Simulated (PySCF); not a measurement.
# NMR shielding calculation of C3H9As

C3H9As (trimethylarsine), computed with GIAO PBE0/6-311G** NMR shielding, non-relativistic, IEF-PCM dimethylsulfoxide (PySCF 2.14.0).

The geometry comes from this level: GFN2-xTB. It belongs to a series of runs on one base structure; here: solvent dimethylsulfoxide; PBE0/6-311G**; damp 0.1. Figures and captions count atoms from 1; the log counts them from 0 in places.

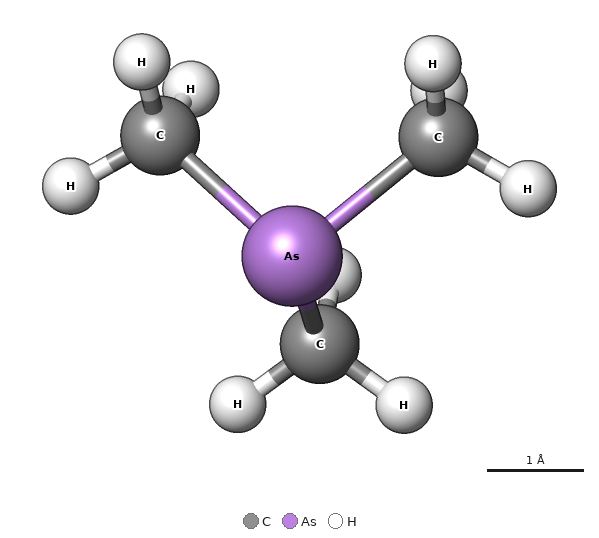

The structure (ball-and-stick view, seen at a tilt). Bond lengths as drawn: As–C 1.97 to 1.98 Å and C–H 1.09 Å.

### Input
```
{"job": {"kind": "nmr", "xc": "PBE0", "basis": "6-311G**", "solvent": "dimethylsulfoxide", "pop": false, "scf": {"damp": 0.1}}, "charge": 0, "multiplicity": 1}
C     -0.422206     1.618592     0.391158
As    -0.210283    -0.212410     1.099820
C      1.593809    -0.527645     0.360460
C     -1.204436    -1.123404    -0.343173
H     -0.163395     1.655877    -0.665914
H      0.221478     2.309738     0.933409
H     -1.451671     1.953097     0.510917
H      1.632931    -0.254037    -0.692873
H      1.864585    -1.577945     0.459450
H      2.331472     0.062590     0.902410
H     -0.862168    -0.786031    -1.320347
H     -1.064417    -2.201388    -0.276580
H     -2.270087    -0.916549    -0.255057
```

The first line tells a small driver script what to run in PySCF; the rest is the geometry in Å.

Hardware: 1 CPU thread, shared host.

Command:
```bash
OMP_NUM_THREADS=1 python <driver script> task.json out
```

### The program's output
```
damping 0.10 in the first 6 cycles
final grid: 95048 points
cycle   1  E = -2355.1122287190  dE = -2.336e+00  |g| = 1.621e+00  |ddm| = 2.610e+00
cycle   2  E = -2355.1184212383  dE = -6.193e-03  |g| = 7.700e-01  |ddm| = 7.426e-01
cycle   3  E = -2355.1134300952  dE =  4.991e-03  |g| = 7.852e-01  |ddm| = 7.089e-01
cycle   4  E = -2355.1073551156  dE =  6.075e-03  |g| = 7.858e-01  |ddm| = 7.715e-01
cycle   5  E = -2355.1005217916  dE =  6.833e-03  |g| = 8.285e-01  |ddm| = 8.092e-01
cycle   6  E = -2355.0473121249  dE =  5.321e-02  |g| = 1.021e+00  |ddm| = 9.477e-01
cycle   7  E = -2354.9615788579  dE =  8.573e-02  |g| = 1.337e+00  |ddm| = 1.194e+00
cycle   8  E = -2355.1881203582  dE = -2.265e-01  |g| = 1.826e-02  |ddm| = 6.468e-01
cycle   9  E = -2355.1881989806  dE = -7.862e-05  |g| = 5.867e-03  |ddm| = 2.625e-02
cycle  10  E = -2355.1882095819  dE = -1.060e-05  |g| = 1.018e-03  |ddm| = 6.910e-03
cycle  11  E = -2355.1882097637  dE = -1.818e-07  |g| = 2.721e-04  |ddm| = 6.898e-04
cycle  12  E = -2355.1882097783  dE = -1.466e-08  |g| = 6.631e-05  |ddm| = 3.082e-04
cycle  13  E = -2355.1882097793  dE = -9.964e-10  |g| = 1.199e-05  |ddm| = 7.342e-05
converged SCF energy = -2355.1882097793

GIAO shielding tensors (ppm)
atom      isotropic    diamagn.    paramagn.     s11        s22        s33       span
  0 C      174.320     248.548     -74.228    161.220    166.411    195.328     34.108
  1 As    1478.514    2874.770   -1396.256   1424.988   1505.133   1505.420     80.432
  2 C      174.315     248.532     -74.217    161.238    166.380    195.328     34.090
  3 C      174.331     248.566     -74.235    161.296    166.370    195.328     34.032
  4 H       31.282      31.351      -0.069     26.931     29.172     37.744     10.813
  5 H       30.976      30.292       0.684     26.181     27.712     39.035     12.854
  6 H       30.977      30.304       0.674     26.184     27.713     39.034     12.850
  7 H       31.279      31.346      -0.067     26.926     29.169     37.743     10.817
  8 H       30.974      30.298       0.677     26.181     27.710     39.032     12.851
  9 H       30.975      30.288       0.687     26.182     27.712     39.030     12.848
 10 H       31.279      31.376      -0.097     26.925     29.170     37.743     10.818
 11 H       30.977      30.326       0.651     26.184     27.713     39.035     12.852
 12 H       30.976      30.326       0.650     26.182     27.715     39.032     12.850
```

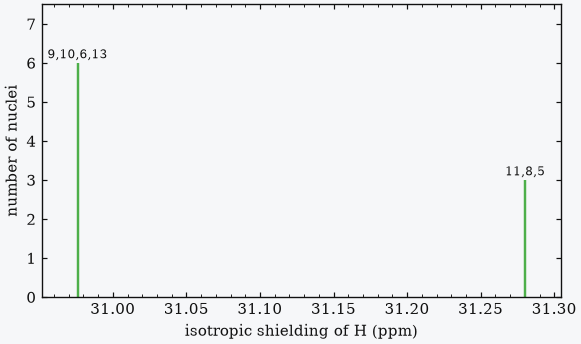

Isotropic shieldings of the hydrogen nuclei in this fixed geometry, labelled by atom number; shielding grows to the right, so chemical shift grows to the left. The least shielded is H9 (31.0 ppm), the most shielded H5 (31.3 ppm).

### Results in brief

- outcome: converged
- total energy: −2355.188210 hartree
- HOMO: −6.56 eV
- LUMO: 1.27 eV
- dipole moment: 1.61 D
- isotropic shielding, C: 174.3 ppm
- isotropic shielding, As: 1478.5 ppm
- isotropic shielding, H: 31.0 to 31.3 ppm
- wall time: 16 s
- peak memory: 0.79 GiB

### Remarks

Settings chosen away from the usual ones: solvent dimethylsulfoxide; PBE0/6-311G**; damp 0.1. Spin–orbit coupling is left out, which matters for the heavy atoms.

Hardware used: one thread of Arm Neoverse V1. The machine was shared with other jobs.
